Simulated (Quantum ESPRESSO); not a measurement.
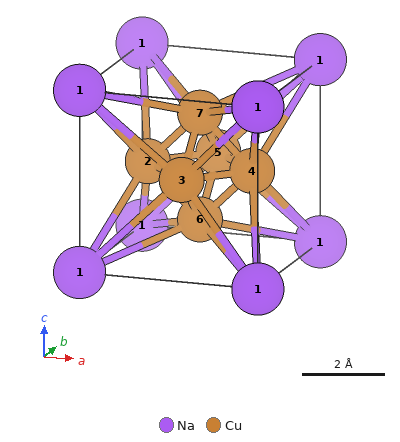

The input geometry (ball-and-stick view of the cell of the calculation, seen slightly off an axis; atoms are numbered from 1 in the order of the input). An atom can appear more than once, as a periodic image.

**NaCu6: fields calculation**

System: NaCu6 (Pm-3m, 7 atoms in the cell).
Method: Kohn-Sham DFT of a periodic cell, BP86, PseudoDojo 0.5 SR PBE stringent (Quantum ESPRESSO 7.5).

The structure was made by swapping elements on the sites of another compound; it need not be a known phase. The run did not end well.

What the program printed
```
This program is part of the open-source Quantum ESPRESSO suite
     for quantum simulation of materials; please cite
         "P. Giannozzi et al., J. Phys.:Condens. Matter 21 395502 (2009);
         "P. Giannozzi et al., J. Phys.:Condens. Matter 29 465901 (2017);
         "P. Giannozzi et al., J. Chem. Phys. 152 154105 (2020);
          URL
     in publications or presentations arising from this work. More details at

     IMPORTANT: XC functional enforced from input :
     Exchange-correlation= BP
                           (   1   1   1   1   0   0   0)
     Any further DFT definition will be discarded
     Please, verify this is what you really want

     Message from routine setup:
     using ibrav=0 with symmetry is DISCOURAGED, use correct ibrav instead

     G-vector sticks info
     --------------------
     sticks:   dense  smooth     PW     G-vecs:    dense   smooth      PW
     Sum        2537    2537    717                95769    95769   14243

     Using Slab Decomposition

     bravais-lattice index     =            0
     lattice parameter (alat)  =       8.7441  a.u.
     unit-cell volume          =     668.5630 (a.u.)^3
     number of atoms/cell      =            7
     number of atomic types    =            2
     number of electrons       =       123.00
     number of Kohn-Sham states=           78
     kinetic-energy cutoff     =     104.0000  Ry
     charge density cutoff     =     416.0000  Ry
     scf convergence threshold =      1.4E-09
     mixing beta               =       0.5000
     number of iterations used =            8  plain     mixing
     Exchange-correlation= BP
                           (   1   1   1   1   0   0   0)

     celldm(1)=   8.744080  celldm(2)=   0.000000  celldm(3)=   0.000000
     celldm(4)=   0.000000  celldm(5)=   0.000000  celldm(6)=   0.000000

     crystal axes: (cart. coord. in units of alat)
               a(1) = (   1.000000   0.000000   0.000000 )
               a(2) = (   0.000000   1.000000   0.000000 )
               a(3) = (   0.000000   0.000000   1.000000 )

     reciprocal axes: (cart. coord. in units 2 pi/alat)
               b(1) = (  1.000000  0.000000  0.000000 )
               b(2) = (  0.000000  1.000000  0.000000 )
               b(3) = (  0.000000  0.000000  1.000000 )

     PseudoPot. # 1 for Na read from file:
     Na.upf
     Pseudo is Norm-conserving, Zval =  9.0
     Generated using ONCVPSP code by D. R. Hamann
     Using radial grid of 1992 points,  4 beta functions with:
                l(1) =   0
                l(2) =   0
                l(3) =   1
                l(4) =   1

     PseudoPot. # 2 for Cu read from file:
     Cu.upf
     Pseudo is Norm-conserving + core correction, Zval = 19.0
     Generated using ONCVPSP code by D. R. Hamann
     Using radial grid of 1492 points,  6 beta functions with:
                l(1) =   0
                l(2) =   0
                l(3) =   1
                l(4) =   1
                l(5) =   2
                l(6) =   2

     atomic species   valence    mass     pseudopotential
     Na                9.00    22.98980     Na( 1.00)
     Cu               19.00    63.54600     Cu( 1.00)

     48 Sym. Ops., with inversion, found

   Cartesian axes

     site n.     atom                  positions (alat units)
         1        Na     tau(   1) = (   0.0000000   0.0000000   0.0000000  )
         2        Cu     tau(   2) = (   0.2070000   0.5000000   0.5000000  )
         3        Cu     tau(   3) = (   0.5000000   0.2070000   0.5000000  )
         4        Cu     tau(   4) = (   0.7930000   0.5000000   0.5000000  )
         5        Cu     tau(   5) = (   0.5000000   0.7930000   0.5000000  )
         6        Cu     tau(   6) = (   0.5000000   0.5000000   0.2070000  )
         7        Cu     tau(   7) = (   0.5000000   0.5000000   0.7930000  )

     number of k points=    20  Gaussian smearing, width (Ry)=  0.1470
                       cart. coord. in units 2pi/alat
        k(    1) = (   0.0000000   0.0000000   0.0000000), wk =   0.0092593
        k(    2) = (   0.0000000   0.0000000   0.1666667), wk =   0.0555556
        k(    3) = (   0.0000000   0.0000000   0.3333333), wk =   0.0555556
        k(    4) = (   0.0000000   0.0000000  -0.5000000), wk =   0.0277778
        k(    5) = (   0.0000000   0.1666667   0.1666667), wk =   0.1111111
        k(    6) = (   0.0000000   0.1666667   0.3333333), wk =   0.2222222
        k(    7) = (   0.0000000   0.1666667  -0.5000000), wk =   0.1111111
        k(    8) = (   0.0000000   0.3333333   0.3333333), wk =   0.1111111
        k(    9) = (   0.0000000   0.3333333  -0.5000000), wk =   0.1111111
        k(   10) = (   0.0000000  -0.5000000  -0.5000000), wk =   0.0277778
        k(   11) = (   0.1666667   0.1666667   0.1666667), wk =   0.0740741
        k(   12) = (   0.1666667   0.1666667   0.3333333), wk =   0.2222222
        k(   13) = (   0.1666667   0.1666667  -0.5000000), wk =   0.1111111
        k(   14) = (   0.1666667   0.3333333   0.3333333), wk =   0.2222222
        k(   15) = (   0.1666667   0.3333333  -0.5000000), wk =   0.2222222
        k(   16) = (   0.1666667  -0.5000000  -0.5000000), wk =   0.0555556
        k(   17) = (   0.3333333   0.3333333   0.3333333), wk =   0.0740741
        k(   18) = (   0.3333333   0.3333333  -0.5000000), wk =   0.1111111
        k(   19) = (   0.3333333  -0.5000000  -0.5000000), wk =   0.0555556
        k(   20) = (  -0.5000000  -0.5000000  -0.5000000), wk =   0.0092593

     Dense  grid:    95769 G-vectors     FFT dimensions: (  60,  60,  60)

     Initial potential from superposition of free atoms

     starting charge     122.9918, renormalised to     123.0000
     Starting wfcs are   65 randomized atomic wfcs +   13 random wfcs

     Self-consistent Calculation

     iteration #  1     ecut=   104.00 Ry     beta= 0.50
     Davidson diagonalization with overlap
     ethr =  1.00E-02,  avg # of iterations =  6.2

     total energy              =   -2410.57351622 Ry
     estimated scf accuracy    <       1.30102830 Ry

     iteration #  2     ecut=   104.00 Ry     beta= 0.50
     Davidson diagonalization with overlap
     ethr =  1.06E-03,  avg # of iterations =  2.1

     total energy              =   -2410.91629119 Ry
     estimated scf accuracy    <       1.20698253 Ry

     iteration #  3     ecut=   104.00 Ry     beta= 0.50
     Davidson diagonalization with overlap
     ethr =  9.81E-04,  avg # of iterations =  2.2

     total energy              =   -2411.09796805 Ry
     estimated scf accuracy    <       0.01241652 Ry

     iteration #  4     ecut=   104.00 Ry     beta= 0.50
     Davidson diagonalization with overlap
     ethr =  1.01E-05,  avg # of iterations =  4.2

     total energy              =   -2411.10219555 Ry
     estimated scf accuracy    <       0.00208474 Ry

     iteration #  5     ecut=   104.00 Ry     beta= 0.50
     Davidson diagonalization with overlap
     ethr =  1.69E-06,  avg # of iterations =  4.0

     total energy              =   -2411.10229104 Ry
     estimated scf accuracy    <       0.00019013 Ry

     iteration #  6     ecut=   104.00 Ry     beta= 0.50
     Davidson diagonalization with overlap
     ethr =  1.55E-07,  avg # of iterations =  2.0

     total energy              =   -2411.10233019 Ry
     estimated scf accuracy    <       0.00001298 Ry

     iteration #  7     ecut=   104.00 Ry     beta= 0.50
     Davidson diagonalization with overlap
```

This output came from the following input.

Input
```
&CONTROL
  calculation = 'scf'
  prefix = 'pwscf'
  outdir = './tmp'
  pseudo_dir = './pseudo'
  tprnfor = .true.
  tstress = .true.
  disk_io = 'low'
/
&SYSTEM
  ibrav = 0
  nat = 7
  ntyp = 2
  ecutwfc = 104
  nbnd = 78
  input_dft = 'bp'
  occupations = 'smearing'
  smearing = 'gaussian'
  degauss = 0.14699729
/
&ELECTRONS
  conv_thr = 1.4d-09
  electron_maxstep = 80
  mixing_beta = 0.5
/
ATOMIC_SPECIES
Na    22.9898 Na.upf
Cu    63.5460 Cu.upf
CELL_PARAMETERS angstrom
   4.6271676800    0.0000000000    0.0000000000
   0.0000000000    4.6271676800    0.0000000000
   0.0000000000    0.0000000000    4.6271676800
ATOMIC_POSITIONS crystal
Na     0.0000000000    0.0000000000    0.0000000000
Cu     0.2070000000    0.5000000000    0.5000000000
Cu     0.5000000000    0.2070000000    0.5000000000
Cu     0.7930000000    0.5000000000    0.5000000000
Cu     0.5000000000    0.7930000000    0.5000000000
Cu     0.5000000000    0.5000000000    0.2070000000
Cu     0.5000000000    0.5000000000    0.7930000000
K_POINTS automatic
6 6 6 0 0 0
```

Launch command:
```bash
OMP_NUM_THREADS=1 pw.x -in pw.in > pw.out
```

What the run reported

| quantity | value |
| --- | --- |
| outcome | stopped at the time limit |
| space group (tolerance 0.01 Å) | Pm-3m (221) |
| hardware | 1 thread of Intel Xeon (Sapphire Rapids), 16 GiB of memory available, shared host |
| wall time | 3.3 min |
| peak memory | 0.47 GiB |

Diagnosis

Some settings of this run were drawn to be unusual or wrong (smearing set to gaussian (from methfessel-paxton); width set to 2.0 (from 0.05)). The run was cut off by its time limit, so the output is incomplete. Further notes kept with the run: potentials made for another functional. Points of doubt noted for this run: potentials made for another functional.
